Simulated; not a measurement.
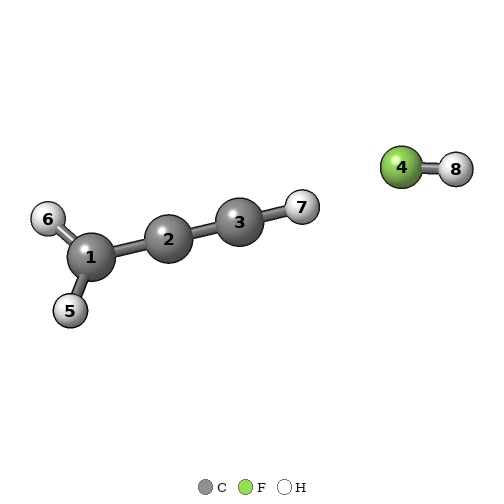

The atoms are numbered. Charge +1, singlet. The geometry was computed by an optimisation with PBE0-D4/def2-TZVP. No frequency run is at hand to confirm it as a minimum.

Q: What is the geometry at C3?

A: C3 has 2 neighbours (C2 at 1.23, H7 at 1.09 Å); the arrangement is linear.

Q: What is the geometry at C2?

A: C2 has 2 neighbours (C1 at 1.34, C3 at 1.23 Å); the arrangement is linear.

Q: Describe the coordination of atom 1.

A: C1 has 3 neighbours (C2 at 1.34, H5 at 1.09, H6 at 1.09 Å); the arrangement is trigonal planar.

The PBE0-D4/def2-TZVP run behind this (8 atoms in its input) took 20 s (wall time) on 2 threads of Arm Neoverse V2. The host was shared, so the time is rough. The program was a development build.
